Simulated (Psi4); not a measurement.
# C3HCl (SMILES C#C[C]Cl): UCAM-B3LYP/6-311+G(d,p)

Aim: the energy change on altering one bond length of C3HCl at UCAM-B3LYP/6-311+G**, from 2 runs. The job is set up through a Python script.

Program for the calculation: Psi4 1.11.

3 further runs of the same task are left out: 3 set aside as unsound or not needed.

### Step 1. The system as given

C3HCl: 5 atoms, total charge 0, spin state triplet. SMILES: `C#C[C]Cl`. The shape is that of a GFN2-xTB optimisation.

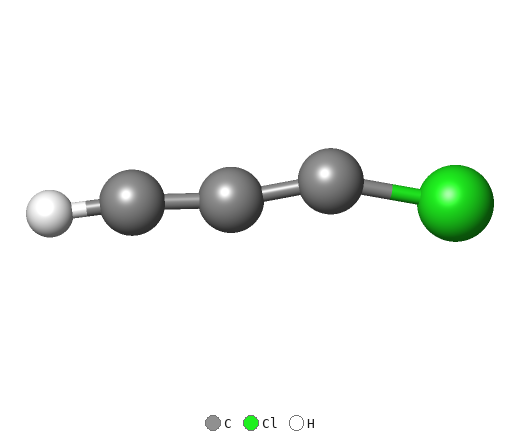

Viewed from a chosen angle; carbon grey, chlorine green, hydrogen white.

### Step 2. Energy and forces at UCAM-B3LYP/6-311+G(d,p)

Input file c3hcl.xyz:

```xyz
5
C3HCl
C      1.191050     0.599530     0.284180
C      0.099650     0.044090     0.025950
C     -0.951770    -0.679830    -0.070590
Cl    -2.415480    -1.112370    -0.628620
H      2.076540     1.148590     0.389080
```

Input file job.py:

```python
import psi4

psi4.set_memory('1600 MB')
psi4.set_num_threads(1)
psi4.set_output_file('c3hcl.out', False)

with open('c3hcl.xyz') as f:
    atoms = ''.join(f.readlines()[2:])
molecule = psi4.geometry('0 3\n' + atoms + 'symmetry c1\nno_reorient\nno_com')

psi4.set_options({
    'reference': 'uks',
    'puream': True,
    'e_convergence': 1e-09,
    'd_convergence': 1e-08,
    'scf_type': 'pk',
    'dft_radial_points': 99,
    'dft_spherical_points': 590,
    'maxiter': 200,
})

e_tot, wfn = psi4.gradient("cam-b3lyp/6-311+G**", return_wfn=True)
psi4.oeprop(wfn, "WIBERG_LOWDIN_INDICES", "LOWDIN_CHARGES", "MAYER_INDICES")
print('gradient / Eh bohr^-1')
print(e_tot.np.round(6))
print(f'energy = {wfn.energy():.10f} Eh')
for k, v in sorted(psi4.core.scalar_variables().items()):
    print(f'{k:45s} {v:18.10f}')
```

The run is started by

```console
$ python job.py
```

c3hcl.out:

```text
Psi4 1.11 release

gradient() will perform analytic gradient computation.

   => Loading Basis Set <=

    Name: 6-311+G**
    Role: ORBITAL
    Keyword: BASIS

         ---------------------------------------------------------
                                   SCF
                              UKS Reference
                        1 Threads,   1525 MiB Core
         ---------------------------------------------------------

  ==> Geometry <==

    Molecular point group: c1
    Full point group: C1

    Geometry (in Angstrom), charge = 0, multiplicity = 3:

       Center              X                  Y                   Z               Mass
    ------------   -----------------  -----------------  -----------------  -----------------
         C            1.191050000000     0.599530000000     0.284180000000    12.000000000000
         C            0.099650000000     0.044090000000     0.025950000000    12.000000000000
         C           -0.951770000000    -0.679830000000    -0.070590000000    12.000000000000
         CL          -2.415480000000    -1.112370000000    -0.628620000000    34.968852682000
         H            2.076540000000     1.148590000000     0.389080000000     1.007825032230

  Running in c1 symmetry.

  Rotational constants: A =     16.31791  B =      0.05530  C =      0.05511 [cm^-1]
  Rotational constants: A = 489198.64150  B =   1657.83356  C =   1652.24380 [MHz]
  Nuclear repulsion =  110.089023552867246

  Charge       = 0
  Multiplicity = 3
  Electrons    = 36
  Nalpha       = 19
  Nbeta        = 17

  ==> Algorithm <==

  SCF Algorithm Type is PK.
  DIIS enabled.
  MOM disabled.
  Fractional occupation disabled.
  Guess Type is SAD.
  Energy threshold   = 1.00e-09
  Density threshold  = 1.00e-08
  Integral threshold = 1.00e-12

  ==> Primary Basis <==

  Basis Set: 6-311+G**
    Blend: 6-311+G**
    Number of shells: 48
    Number of basis functions: 102
    Number of Cartesian functions: 106
    Spherical Harmonics?: true
    Max angular momentum: 2

  ==> DFT Potential <==

   => LibXC <=

    Version 7.1.2

   => Composite Functional: CAM-B3LYP <=

    CAM-B3LYP Hyb-GGA Exchange-Correlation Functional

    Deriv               =              1
    GGA                 =           TRUE
    Meta                =          FALSE

    Exchange Hybrid     =           TRUE
    MP2 Hybrid          =          FALSE

   => Exchange Functionals <=

    0.3500         Becke 88 [omega = 0.3300]
    0.4600   Short-range recipe for B88 functional - erf [omega = 0.3300]

   => Exact (HF) Exchange <=

    0.4600            HF,LR [omega = 0.3300]
    0.1900               HF

   => Correlation Functionals <=

    0.1900   Vosko, Wilk & Nusair (VWN5)
    0.8100   Lee, Yang & Parr

   => LibXC Density Thresholds  <==

    XC_HYB_GGA_XC_CAM_B3LYP:  1.00E-14

   => Molecular Quadrature <=

    Radial Scheme          =       TREUTLER
    Pruning Scheme         =           NONE
    Nuclear Scheme         =       TREUTLER

    Blocking Scheme        =         OCTREE
    BS radius alpha        =              1
    Pruning alpha          =              1
    Radial Points          =             99
    Spherical Points       =            590
    Total Points           =         282448
    Total Blocks           =           2169
    Max Points             =            256
    Max Functions          =             99
    Weights Tolerance      =       1.00E-15

  ==> Integral Setup <==

  Using in-core PK algorithm.
   Calculation information:
      Number of atoms:                   5
      Number of AO shells:              48
      Number of primitives:             89
      Number of atomic orbitals:       106
      Number of basis functions:       102

      Integral cutoff                 1.00e-12
      Number of threads:                 1

  Performing in-core PK
  Using 41398893 doubles for integral storage.
  We computed 585510 shell quartets total.
  Whereas there are 692076 unique shell quartets.

  Computing range-separated integrals for PK
  We computed 585510 wK shell quartets total.
  Whereas there are 692076 wK unique shell quartets.

  ==> DiskJK: Disk-Based J/K Matrices <==

    J tasked:                  Yes
    K tasked:                  Yes
    wK tasked:                 Yes
    Omega:               3.300E-01
    Memory [MiB]:              825
    Schwarz Cutoff:          1E-12

  Cached 33.3% of DFT collocation blocks in 0.213 [GiB].

  Minimum eigenvalue in the overlap matrix is 3.6119602816E-06.
  Reciprocal condition number of the overlap matrix is 5.1277271056E-07.
    Using symmetric orthogonalization.

  ==> Pre-Iterations <==

  SCF Guess: Superposition of Atomic Densities via on-the-fly atomic UHF (no occupation information).

   -------------------------
    Irrep   Nso     Nmo
   -------------------------
     A        102     102
   -------------------------
    Total     102     102
   -------------------------

  ==> Iterations <==

                        Total Energy        Delta E     RMS |[F,P]|

   @UKS iter SAD:  -574.34875694231778   -5.74349e+02   0.00000e+00
   @UKS iter   1:  -574.54845527259215   -1.99698e-01   7.63442e-03 ADIIS/DIIS
   @UKS iter   2:  -574.27118798150673    2.77267e-01   9.91277e-03 ADIIS/DIIS
   @UKS iter   3:  -574.88732267709679   -6.16135e-01   2.07586e-03 ADIIS/DIIS
   @UKS iter   4:  -574.90252033158640   -1.51977e-02   1.49498e-03 ADIIS/DIIS
   @UKS iter   5:  -574.91591020173996   -1.33899e-02   3.46560e-04 ADIIS/DIIS
   @UKS iter   6:  -574.91712798037656   -1.21778e-03   1.58269e-04 ADIIS/DIIS
   @UKS iter   7:  -574.91756504032253   -4.37060e-04   7.83167e-05 DIIS
   @UKS iter   8:  -574.91763680098313   -7.17607e-05   1.63635e-05 DIIS
   @UKS iter   9:  -574.91764027972943   -3.47875e-06   5.05797e-06 DIIS
   @UKS iter  10:  -574.91764065000973   -3.70280e-07   1.57234e-06 DIIS
   @UKS iter  11:  -574.91764070707336   -5.70636e-08   4.98227e-07 DIIS
   @UKS iter  12:  -574.91764071670116   -9.62780e-09   2.11490e-07 DIIS
   @UKS iter  13:  -574.91764071860291   -1.90175e-09   1.08512e-07 DIIS
   @UKS iter  14:  -574.91764071898024   -3.77327e-10   3.96500e-08 DIIS
   @UKS iter  15:  -574.91764071902151   -4.12683e-11   8.85229e-09 DIIS
  Energy and wave function converged.

  ==> Post-Iterations <==

   Electrons on quadrature grid:
      Nalpha   =   18.9999999712 ; deviation = -2.879e-08
      Nbeta    =   16.9999999724 ; deviation = -2.760e-08
      Ntotal   =   35.9999999436 ; deviation = -5.639e-08

   @Spin Contamination Metric:   7.940037083E-02
   @S^2 Expected:                2.000000000E+00
   @S^2 Observed:                2.079400371E+00
   @S   Expected:                1.000000000E+00
   @S   Observed:                1.000000000E+00

    Orbital Energies [Eh]
    ---------------------

    Alpha Occupied:

       1A   -101.679123     2A    -10.329477     3A    -10.281948
       4A    -10.276068     5A     -9.594787     6A     -7.360378
       7A     -7.350939     8A     -7.350902     9A     -1.015707
      10A     -0.886661    11A     -0.784728    12A     -0.627964
      13A     -0.591543    14A     -0.497228    15A     -0.496953
      16A     -0.409270    17A     -0.407382    18A     -0.285621
      19A     -0.274697

    Alpha Virtual:

      20A      0.020304    21A      0.040561    22A      0.067376
      23A      0.069273    24A      0.078160    25A      0.083099
      26A      0.090462    27A      0.101554    28A      0.118069
[... 24 lines of this table left out ...]
     101A     26.477323   102A    215.758525

    Beta Occupied:

       1A   -101.677943     2A    -10.308498     3A    -10.283776
       4A    -10.264746     5A     -9.593610     6A     -7.360136
       7A     -7.348477     8A     -7.348472     9A     -1.000235
      10A     -0.871054    11A     -0.738826    12A     -0.610371
      13A     -0.578232    14A     -0.464952    15A     -0.464317
      16A     -0.376095    17A     -0.375695

    Beta Virtual:

      18A     -0.053868    19A     -0.046021    20A      0.026521
      21A      0.042109    22A      0.069826    23A      0.076052
      24A      0.077471    25A      0.088649    26A      0.095727
[... 24 lines of this table left out ...]
      99A     25.855096   100A     25.888084   101A     26.478004
     102A    215.759639

    Final Occupation by Irrep:
              A
    DOCC [    17 ]
    SOCC [     2 ]
    NA   [    19 ]
    NB   [    17 ]

  @UKS Final Energy:  -574.91764071902151

   => Energetics <=

    Nuclear Repulsion Energy =            110.0890235528672463
    One-Electron Energy =               -1006.6355524948913853
    Two-Electron Energy =                 355.3011198262959738
    DFT Exchange-Correlation Energy =     -33.6722316032934543
    Empirical Dispersion Energy =           0.0000000000000000
    VV10 Nonlocal Energy =                  0.0000000000000000
    Total Energy =                       -574.9176407190215059

  UHF NO Occupations:
  HONO-2 :   17  A 1.9802146
  HONO-1 :   18  A 1.0000000
  HONO-0 :   19  A 1.0000000
  LUNO+0 :   20  A 0.0197854
  LUNO+1 :   21  A 0.0165786
  LUNO+2 :   22  A 0.0014071
  LUNO+3 :   23  A 0.0011240

Computation Completed

Properties will be evaluated at   0.000000,   0.000000,   0.000000 [a0]

Properties computed using the SCF density matrix

 Multipole Moments:

 ------------------------------------------------------------------------------------
     Multipole            Electronic (a.u.)      Nuclear  (a.u.)        Total (a.u.)
 ------------------------------------------------------------------------------------

 L = 1.  Multiply by 2.5417464519 to convert [e a0] to [Debye]
 Dipole X            :         69.9282304          -69.8311251            0.0971053
 Dipole Y            :         34.1529812          -33.9753104            0.1776708
 Dipole Z            :         16.6603387          -16.7433892           -0.0830506
 Magnitude           :                                                    0.2188464

 ------------------------------------------------------------------------------------

	total time  =         20 seconds =       0.33 minutes

         ------------------------------------------------------------
                                   SCF GRAD
         ------------------------------------------------------------

  ==> Geometry <==

    Molecular point group: c1
    Full point group: C1

    Geometry (in Angstrom), charge = 0, multiplicity = 3:

       Center              X                  Y                   Z               Mass
    ------------   -----------------  -----------------  -----------------  -----------------
         C            1.191050000000     0.599530000000     0.284180000000    12.000000000000
         C            0.099650000000     0.044090000000     0.025950000000    12.000000000000
         C           -0.951770000000    -0.679830000000    -0.070590000000    12.000000000000
         CL          -2.415480000000    -1.112370000000    -0.628620000000    34.968852682000
         H            2.076540000000     1.148590000000     0.389080000000     1.007825032230

  Nuclear repulsion =  110.089023552867246

  ==> Basis Set <==

  Basis Set: 6-311+G**
    Blend: 6-311+G**
    Number of shells: 48
    Number of basis functions: 102
    Number of Cartesian functions: 106
    Spherical Harmonics?: true
    Max angular momentum: 2

  ==> DirectJKGrad: Integral-Direct SCF Gradients <==

    Gradient:                    1
    J tasked:                  Yes
    K tasked:                  Yes
    wK tasked:                 Yes
    Omega:               3.300E-01
    Integrals threads:           1
    Schwarz Cutoff:          1E-12

  ==> DFT Potential <==

   => LibXC <=

    Version 7.1.2

   => Composite Functional: CAM-B3LYP <=

    CAM-B3LYP Hyb-GGA Exchange-Correlation Functional

    Deriv               =              1
    GGA                 =           TRUE
    Meta                =          FALSE

    Exchange Hybrid     =           TRUE
    MP2 Hybrid          =          FALSE

   => Exchange Functionals <=

    0.3500         Becke 88 [omega = 0.3300]
    0.4600   Short-range recipe for B88 functional - erf [omega = 0.3300]

   => Exact (HF) Exchange <=

    0.4600            HF,LR [omega = 0.3300]
    0.1900               HF

   => Correlation Functionals <=

    0.1900   Vosko, Wilk & Nusair (VWN5)
    0.8100   Lee, Yang & Parr

   => LibXC Density Thresholds  <==

    XC_HYB_GGA_XC_CAM_B3LYP:  1.00E-14

   => Molecular Quadrature <=

    Radial Scheme          =       TREUTLER
    Pruning Scheme         =           NONE
    Nuclear Scheme         =       TREUTLER

    Blocking Scheme        =         OCTREE
    BS radius alpha        =              1
    Pruning alpha          =              1
    Radial Points          =             99
    Spherical Points       =            590
    Total Points           =         282448
    Total Blocks           =           2169
    Max Points             =            256
    Max Functions          =             99
    Weights Tolerance      =       1.00E-15

  -Total Gradient:
     Atom            X                  Y                   Z
    ------   -----------------  -----------------  -----------------
       1        0.011250940560     0.003463745042     0.004308872704
       2       -0.006675873992    -0.001636507457    -0.003306957536
       3       -0.003492260382     0.003335381411    -0.004322652505
       4        0.010420952868     0.001345673937     0.005247173584
       5       -0.011503513509    -0.006508950153    -0.001925836147

	total time  =          5 seconds =       0.08 minutes

Properties will be evaluated at   0.000000,   0.000000,   0.000000 [a0]
OEProp: No title given, name of density matrix used for the following properties is 'SCF alpha density'
  Lowdin Charges: (a.u.)
   Center  Symbol    Alpha    Beta     Spin     Total
       1     C     3.49498  2.50246  0.99252  0.00256
       2     C     2.95200  3.18715 -0.23515 -0.13915
       3     C     3.68389  2.60495  1.07894 -0.28884
       4    CL     8.39831  8.23734  0.16097  0.36434
       5     H     0.47081  0.46810  0.00271  0.06110

  Total alpha = 19.00000, Total beta = 17.00000, Total charge = -0.00000

  Mayer Bond Indices:

  Total Bond Index:
  Irrep: 1 Size: 5 x 5

                 1                   2                   3                   4                   5

    1     0.00000000000000     1.52878452587134    -0.12941032057672     0.03841373928352     1.08805311760477
    2     1.52878452587134     0.00000000000000     2.73160912465111     0.28708447913232    -0.06760033951915
    3    -0.12941032057672     2.73160912465111     0.00000000000000     0.83533549430324    -0.05838666385055
    4     0.03841373928352     0.28708447913232     0.83533549430324     0.00000000000000     0.00196208185264
    5     1.08805311760477    -0.06760033951915    -0.05838666385055     0.00196208185264     0.00000000000000

  Alpha Contribution:
  Irrep: 1 Size: 5 x 5

                 1                   2                   3                   4                   5

    1     0.00000000000000     0.76236627513461    -0.07913342712840    -0.00726045203275     0.52049659437816
    2     0.76236627513461     0.00000000000000     1.49120112944605     0.05110845935935    -0.01399492120165
    3    -0.07913342712840     1.49120112944605     0.00000000000000     0.30780496151209    -0.02801827126209
    4    -0.00726045203275     0.05110845935935     0.30780496151209     0.00000000000000     0.00097222573917
    5     0.52049659437816    -0.01399492120165    -0.02801827126209     0.00097222573917     0.00000000000000

  Beta Contribution:
  Irrep: 1 Size: 5 x 5

                 1                   2                   3                   4                   5

    1     0.00000000000000     0.76641825073674    -0.05027689344832     0.04567419131627     0.56755652322660
    2     0.76641825073674     0.00000000000000     1.24040799520506     0.23597601977297    -0.05360541831750
    3    -0.05027689344832     1.24040799520506     0.00000000000000     0.52753053279116    -0.03036839258846
    4     0.04567419131627     0.23597601977297     0.52753053279116     0.00000000000000     0.00098985611347
    5     0.56755652322660    -0.05360541831750    -0.03036839258846     0.00098985611347     0.00000000000000

  Atomic Valences:

 #  #
 Irrep: 1
      1:    2.525841062182907
      2:    4.479877790135617
      3:    3.379147634527086
      4:    1.162795794571725
      5:    0.964028196087710

  Wiberg Bond Indices using Orthogonal Lowdin Orbitals:

  Total Bond Index:
  Irrep: 1 Size: 5 x 5

                 1                   2                   3                   4                   5

    1     0.00000000000000     2.24491121453990     0.42804989142033     0.07865816930972     0.95466849148905
    2     2.24491121453990     0.00000000000000     1.92230006421379     0.20494843404852     0.11402142756396
    3     0.42804989142033     1.92230006421379     0.00000000000000     1.71156214640456     0.02145128406449
    4     0.07865816930972     0.20494843404852     1.71156214640456     0.00000000000000     0.00331178939812
    5     0.95466849148905     0.11402142756396     0.02145128406449     0.00331178939812     0.00000000000000

  Alpha Contribution:
  Irrep: 1 Size: 5 x 5

                 1                   2                   3                   4                   5

    1     0.00000000000000     1.15346577556885     0.20704948318482     0.03038843233068     0.49610196253263
    2     1.15346577556885     0.00000000000000     1.02413161403438     0.10383423177157     0.05910138287382
    3     0.20704948318482     1.02413161403438     0.00000000000000     0.76462771636870     0.01261617865410
    4     0.03038843233068     0.10383423177157     0.76462771636870     0.00000000000000     0.00178909806483
    5     0.49610196253263     0.05910138287382     0.01261617865410     0.00178909806483     0.00000000000000

  Beta Contribution:
  Irrep: 1 Size: 5 x 5

                 1                   2                   3                   4                   5

    1     0.00000000000000     1.09144543897105     0.22100040823551     0.04826973697904     0.45856652895643
    2     1.09144543897105     0.00000000000000     0.89816845017941     0.10111420227696     0.05492004469014
    3     0.22100040823551     0.89816845017941     0.00000000000000     0.94693443003586     0.00883510541040
    4     0.04826973697904     0.10111420227696     0.94693443003586     0.00000000000000     0.00152269133329
    5     0.45856652895643     0.05492004469014     0.00883510541040     0.00152269133329     0.00000000000000

  Atomic Valences:

 #  #
 Irrep: 1
      1:    3.706287766759011
      2:    4.486181140366170
      3:    4.083363386103171
      4:    1.998480539160921
      5:    1.093452992515626
```

Standard output:

```text
gradient / Eh bohr^-1
[[ 0.011251  0.003464  0.004309]
 [-0.006676 -0.001637 -0.003307]
 [-0.003492  0.003335 -0.004323]
 [ 0.010421  0.001346  0.005247]
 [-0.011504 -0.006509 -0.001926]]
energy = -574.9176407190 Eh
CURRENT ENERGY                                   -574.9176407190
CURRENT REFERENCE ENERGY                         -574.9176407190
DD SOLVATION ENERGY                                 0.0000000000
DFT FUNCTIONAL TOTAL ENERGY                      -574.9176407190
DFT TOTAL ENERGY                                 -574.9176407190
DFT VV10 ENERGY                                     0.0000000000
DFT XC ENERGY                                     -33.6722316033
GRID ELECTRONS ALPHA                               18.9999999712
GRID ELECTRONS BETA                                16.9999999724
GRID ELECTRONS TOTAL                               35.9999999436
NUCLEAR REPULSION ENERGY                          110.0890235529
ONE-ELECTRON ENERGY                             -1006.6355524949
PCM POLARIZATION ENERGY                             0.0000000000
PE ENERGY                                           0.0000000000
SCF ITERATION ENERGY                             -574.9176407190
SCF ITERATIONS                                     15.0000000000
SCF TOTAL ENERGY                                 -574.9176407190
TWO-ELECTRON ENERGY                               355.3011198263
XC GRID RADIAL POINTS                              99.0000000000
XC GRID SPHERICAL POINTS                          590.0000000000
XC GRID TOTAL POINTS                           282448.0000000000
```

Wall time 26 s (1 thread of Intel Xeon 6975P-C (Granite Rapids), shared host); peak memory 0.75 GiB.

(Part 1 of 2 ends here.)
